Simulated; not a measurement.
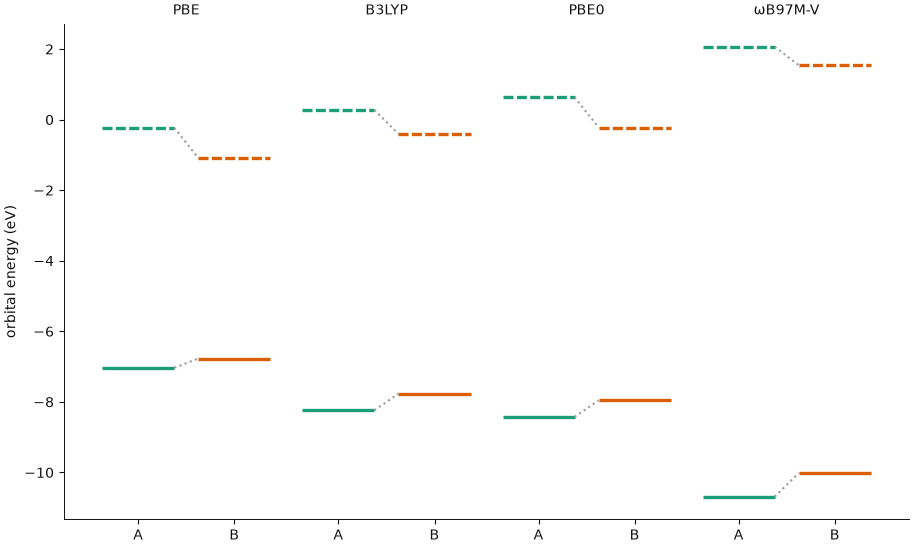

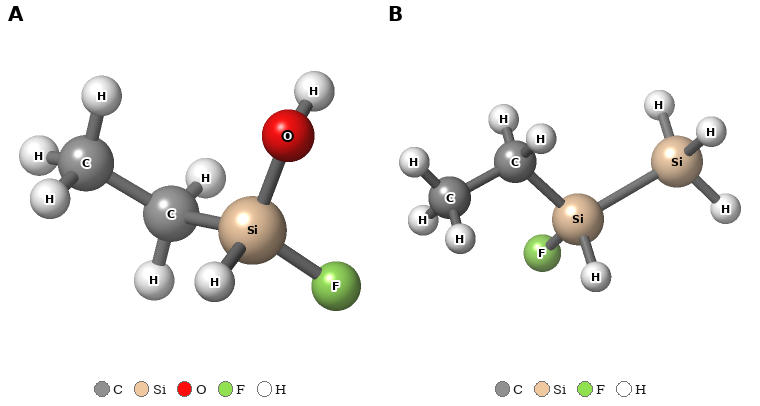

One change: A, C₂H₇FOSi (SMILES CC[Si@H](O)F), becomes B, C₂H₉FSi₂ (SMILES CC[Si@@H](F)[SiH3]). OH on Si is replaced by SiH₃. HOMO (solid) and LUMO (dashed) computed in def2-TZVPP at PBE0-D4/def2-TZVP geometries, both minima by their frequencies, gas phase. Empty levels above zero depend strongly on the basis.

Question: What does the change do to HOMO and LUMO?

Answer: PBE: the HOMO rises by 0.26 eV, the LUMO falls by 0.86 eV, and the separation goes from 6.80 to 5.68 eV. B3LYP: the HOMO rises by 0.47 eV, the LUMO falls by 0.68 eV, and the separation goes from 8.51 to 7.36 eV. PBE0: the HOMO rises by 0.47 eV, the LUMO falls by 0.86 eV, and the separation goes from 9.06 to 7.73 eV. ωB97M-V: the HOMO rises by 0.67 eV, the LUMO falls by 0.52 eV, and the separation goes from 12.75 to 11.56 eV.

Question: Do the functionals agree on the effect?

Answer: They agree on the direction for both levels; the HOMO shift lies between 0.26 and 0.67 eV and the LUMO shift between −0.86 and −0.52 eV, while the separations themselves differ by up to 5.9 eV between functionals.

Note: one conformer of each flexible molecule.
